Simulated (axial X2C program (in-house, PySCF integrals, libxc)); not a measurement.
ZnLi: relativistic diatomic calculation

ZnLi, single determinant with M_S = 1/2 and |Λ| = 1 (not the lowest found). Computed at this level: PBE0, spin-free X2C-1e, Zn dyall-cv3z, Li dyall-cv3z (cores contracted) (axial X2C program (in-house, PySCF integrals, libxc)).

### Input
```
{"zs": [30, 3], "q": 0, "bas": ["dyall-cv3z", "dyall-cv3z"], "levels": ["PBE0", "HF", "BHandHLYP"], "cc": true, "r0": 2.51, "thr": -2.0, "nmax": 90, "npts": 10, "nst": 2, "ntry": 6}
```

The line is the task of a batch: nuclear charges, charge, bases, the levels to run, a first guess of the distance and further settings. This report covers PBE0 without spin-orbit coupling. The log is that of the reference distance 2.958 Å, started from orbitals converged before.

Hardware: 1 CPU thread, shared host.

The run was one of a batch that the task file lists, launched with:
```bash
python <driver script> task.json out
```

### Output
```
spin-free X2C-1e  PBE0
basis functions 149  fitting functions 751  grid points 5085
iter        total energy     max residual
   1      -1803.146375694     2.02e-06
   2      -1803.146375695     2.30e-06
converged
one-electron -2545.87768694  Coulomb 800.24541069  exact exchange -18.03622601  xc functional -55.57859994  nuclear repulsion 16.10072650
```

### The points of the curve

```
R (Å)   E (hartree)  dipole (D; origin at the first atom, positive when the second is positive)  highest filled (eV)  lowest empty (eV)
2.574  −1803.155316                                                                        2.96                −2.64              −2.30
2.692  −1803.152984                                                                        2.97                −2.60              −2.39
2.780  −1803.150918                                                                        2.96                −2.58              −2.46
2.869  −1803.148682                                                                        2.93                −2.56              −2.52
2.958  −1803.146376                                                                        2.88                −2.54              −2.58
3.062  −1803.143674                                                                        2.79                −2.52              −2.64
3.165  −1803.141024                                                                        2.68                −2.51              −2.70
3.298  −1803.137807                                                                        2.51                −2.49              −2.76
3.461  −1803.134233                                                                        2.27                −2.47              −2.82
```

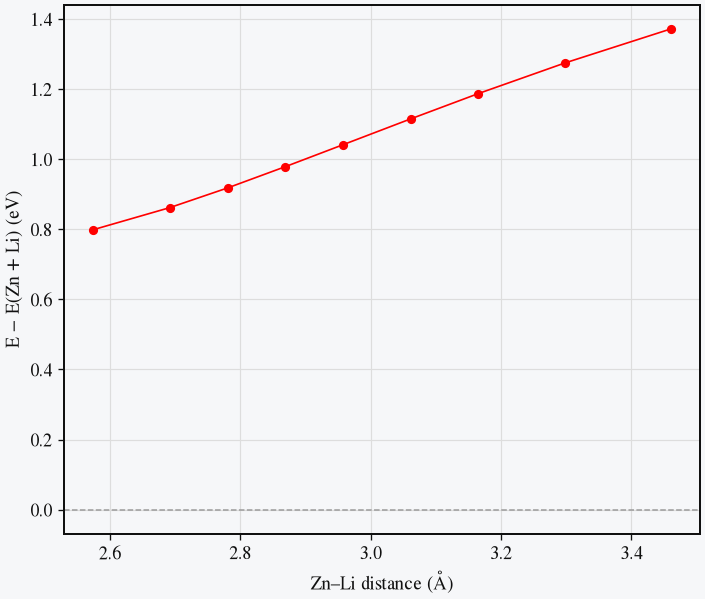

**Figure 1.** Energy at 9 bond lengths, for one set of occupations held fixed; the line joins the points. The lowest point is at 2.57 Å, the end of the range, so no minimum is bracketed. The whole curve lies above Zn + Li, so the molecule isn't bound against them at this level.

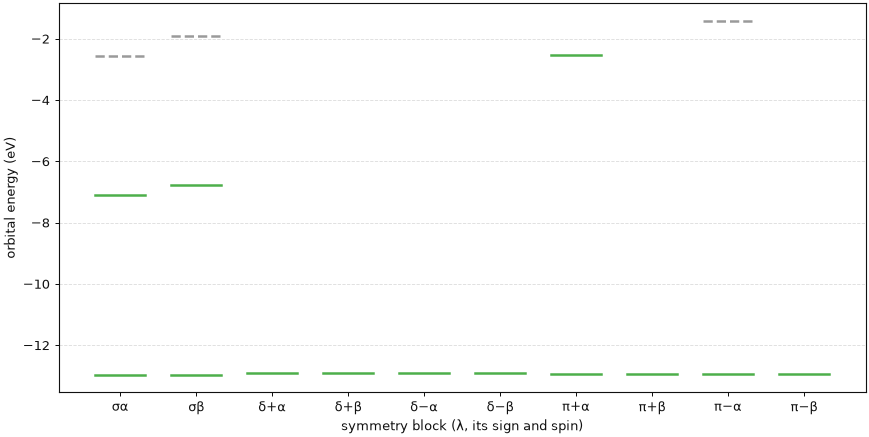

**Figure 2.** Orbital energies near the frontier at 2.96 Å, filled (solid) and empty (dashed); a label such as π−α means λ = −1 and α spin. The highest filled orbital (π+α; 63 % Li p, 36 % Zn p) lies at −2.54 eV, the lowest empty one (σα; 59 % Li s, 27 % Zn p) at −2.58 eV.

### Results in brief

- outcome: converged
- largest ⟨S²⟩ along the curve: 0.75
- wall time: 2.2 s

### Remarks

Caveats: 9 of the 10 points asked for were kept; at some distances an empty level lies below a filled one, since the occupations are held fixed.
